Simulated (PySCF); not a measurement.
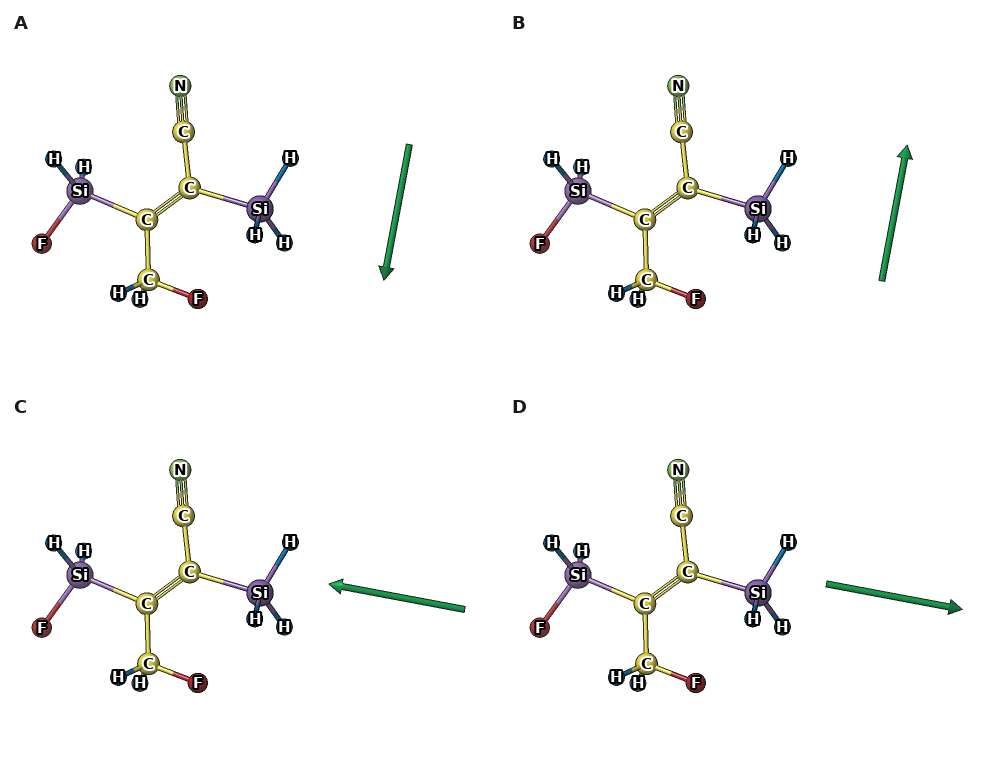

The same molecule four times, each with an arrow. The computed structure is the end point of a GFN2-xTB optimisation. No frequency run is at hand to confirm it as a minimum. Level of theory: PBE0/pcSseg-1, gas phase (PySCF 2.14.0).

### Which arrow points along the dipole moment, from the negative to the positive end?

A. The dipole moment is 2.62 D.

The geometry is semi-empirical. Around Si such bond lengths and angles can be off by a tenth of an ångström or more and by several degrees, and values that hang on the shape move with them.

Time and hardware: the PBE0/pcSseg-1 NMR shielding run behind this (16 atoms in its input) needed 77 s (wall time) on one thread of Arm Neoverse N1, with a peak memory of 0.91 GiB. The host was shared with other jobs.
